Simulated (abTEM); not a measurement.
# Simulated microscope pictures of Ti₃AlC along [001]

Ti₃AlC, cubic, space group Pm3̄m (No. 221); a = 4.179 Å. Multislice simulation (abTEM) with 200 keV electrons focused to a probe of 21 mrad half-angle, through 42 Å of crystal along [001], averaged over 2 snapshots of vibrating atoms. The potential is that of free atoms plus the change by bonding from a density by PBE in GPAW (a 550 eV cutoff and 6 × 6 × 6 k-points). The annular bright-field detector collects from 10 to 21 mrad. Symbols in the lower left quarter mark the atom columns.

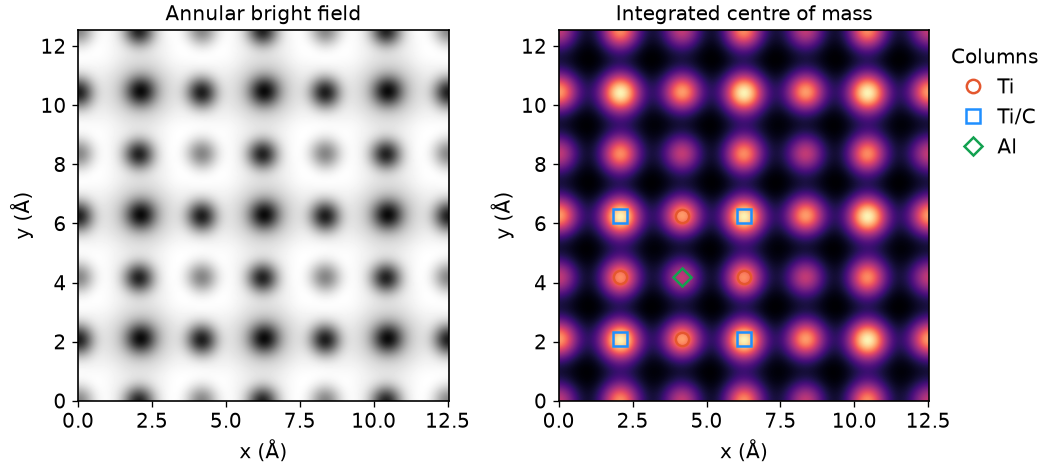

In the annular bright field atoms are dark: the Ti/C column lies about 37 % under the open gap, Ti about 34 % and Al about 18 %. The integrated centre-of-mass signal is built from the deflection of the beam and is bright on the atoms; here the Ti/C column is the brightest and Al the faintest of the columns. In the length of one repeat the Ti/C column holds two atoms and the Ti column one.

The structure is taken as given: this run doesn't tell whether it is the form that the compound takes at room conditions.

Run time: 12 s on 1 thread of Arm Neoverse V2, shared host (abTEM, STEM image, Ti3AlC).
